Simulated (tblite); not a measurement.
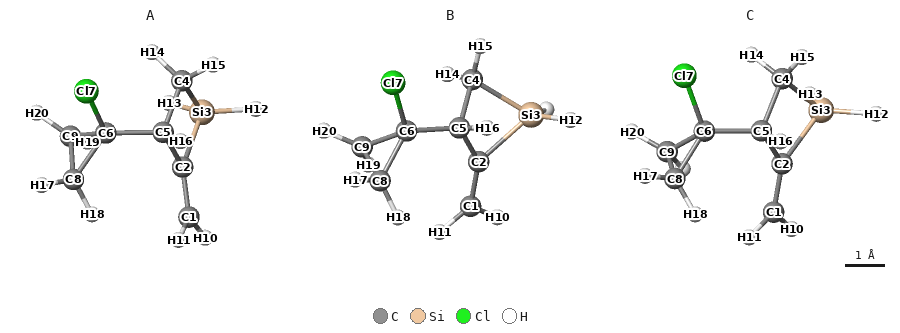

3 geometries from one relaxation of C$_{7}$H$_{11}$ClSi, in shuffled order. The picture is a ball-and-stick view, seen at a tilt.

All numbers below come from GFN2-xTB geometry optimisation, gas phase (tblite). 

Q: Order the frames from highest to lowest energy.

A: B, C, A. They are steps 0, 60, 133, at +99.0 kJ/mol, +8.70 kJ/mol relative to the last. The largest moves after the best rigid fit, 2.07 Å, are those of H12 and H13. Largest moves by element: H 2.07 Å, C 1.03 Å, Si 0.99 Å, Cl 0.28 Å. Among the contacts that change: C2–C5 1.441 → 1.519 Å, C8–H17 1.136 → 1.079 Å, Si3–C4 1.870 → 1.913 Å, C5–H16 1.137 → 1.095 Å. Bond angles that change, for instance: C1–C2–C5 144.0° → 128.0°, H14–C4–H15 117.2° → 107.3°, C1–C2–Si3 127.8° → 137.3°. Among other motions, torsion angles change about C2–C5 by about 55°, C4–C5 by about 55°, C2–Si3 by about 45°. The energy falls by 99.0 kJ/mol in 133 geometry steps. Cost: 2.4 s on 1 thread of Arm Neoverse N1, with other jobs on the host.
